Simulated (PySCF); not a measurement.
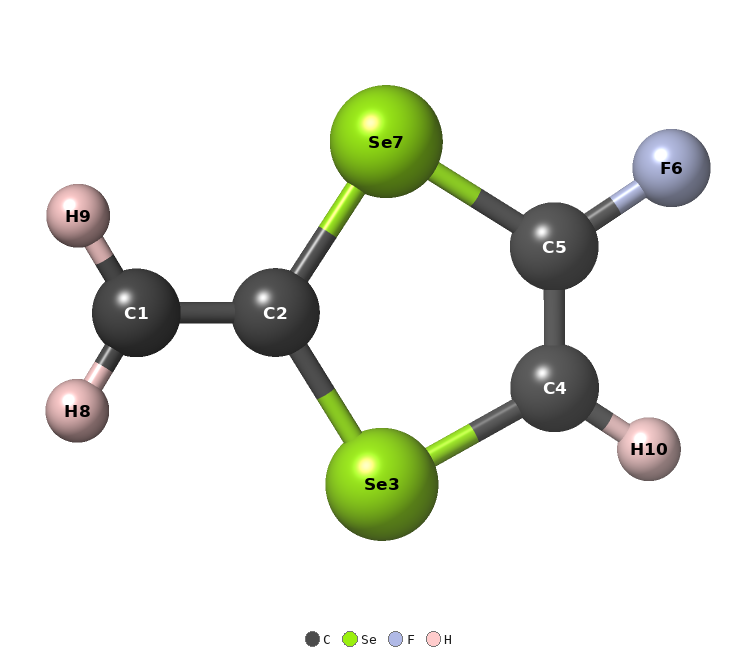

Computed geometry: GFN2-xTB optimisation. No frequency run is at hand to confirm it as a minimum. Properties computed with B3LYP/pcJ-1 (pcSseg-1 on Se) indirect spin-spin coupling, non-relativistic, gas phase (PySCF 2.14.0). Isotopes: 13C, 19F, 1H.

Give the spin–spin coupling constants of these pairs, with the number of bonds between them: C5/F6, C4/F6, C2/F6, F6/H10.

```json
{"pair": "C5, F6", "bonds apart": "1", "J (Hz)": "−392.6"}
{"pair": "C4, F6", "bonds apart": "2", "J (Hz)": "12.8"}
{"pair": "C2, F6", "bonds apart": "3", "J (Hz)": "4.5"}
{"pair": "F6, H10", "bonds apart": "3", "J (Hz)": "13.8"}
```

Density functionals are unreliable for couplings to fluorine, so those rows may be far off.

The geometry is semi-empirical. Around Se such bond lengths and angles can be off by a tenth of an ångström or more and by several degrees, and values that hang on the shape move with them.

Time and hardware: the PySCF run behind this (10 atoms in its input) needed 63 s of wall time on one thread (processor not recorded).
